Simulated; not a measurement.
# Amorphous In₂O₃: a cell of the computed structure

Amorphous In₂O₃ at 6.21 g/cm³. 75 atoms were held at 2600 K for 0.7 ps with the machine-learned potential MACE-MP-0b2 and cooled to 300 K within 2.7 ps, a quench that leaves the atoms little time to order. After that the atoms were relaxed with PBE in the fixed cell. The frame is the periodic cell; solids at its faces reach over the edge.

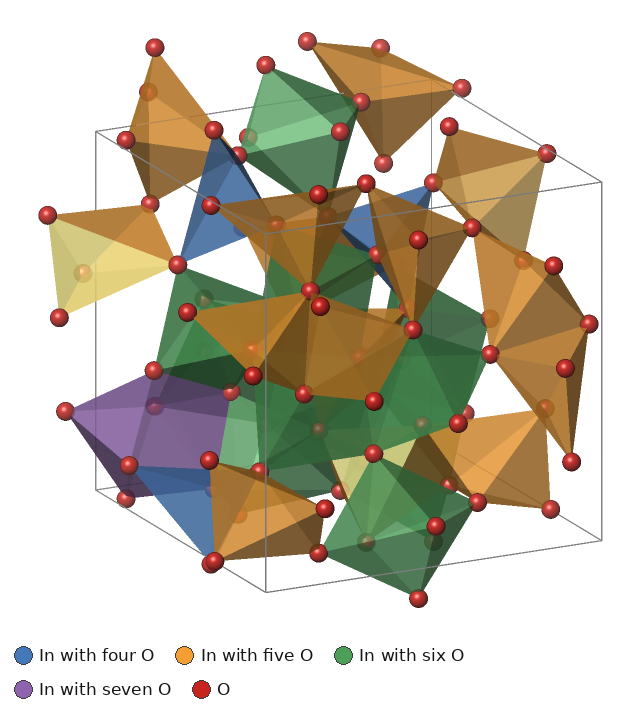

Each solid has an In atom inside and that atom's O neighbours at its corners; the colour tells how many there are. 15 of the 30 In atoms have five neighbours, 11 six, 3 four and 1 seven. Of the 160 pairs of neighbouring polyhedra, 112 share a corner, 45 an edge and 3 a face.

Run time: 6.7 min on 4 threads of Arm Neoverse V1, shared host (relaxation of atoms, PBE, In2O3, 75 atoms, k-mesh 1×1×1, cutoff 420 eV).
